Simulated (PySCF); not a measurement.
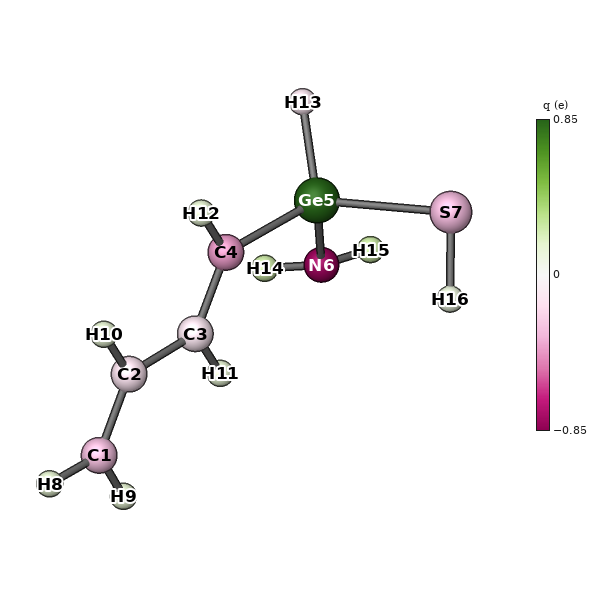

Atoms are coloured by their IAO charges. The geometry was computed by an optimisation with GFN2-xTB. No frequency run is at hand to confirm it as a minimum. Method: PBE0/pcSseg-1, gas phase (PySCF 2.14.0).

Give the IAO charges atom by atom.

| atom | value (e) |
| --- | --- |
| C1 | −0.30 |
| C2 | −0.13 |
| C3 | −0.11 |
| C4 | −0.41 |
| Ge5 | 0.84 |
| N6 | −0.81 |
| S7 | −0.32 |
| H8 | 0.16 |
| H9 | 0.15 |
| H10 | 0.15 |
| H11 | 0.15 |
| H12 | 0.15 |
| H13 | −0.12 |
| H14 | 0.26 |
| H15 | 0.26 |
| H16 | 0.11 |

The geometry is semi-empirical. Around Ge such bond lengths and angles can be off by a tenth of an ångström or more and by several degrees, and values that hang on the shape move with them.

The PBE0/pcSseg-1 NMR shielding run behind this (16 atoms in its input) needed 62 s on one thread of Arm Neoverse N1, with a peak memory of 0.81 GiB. The host was shared with other jobs.
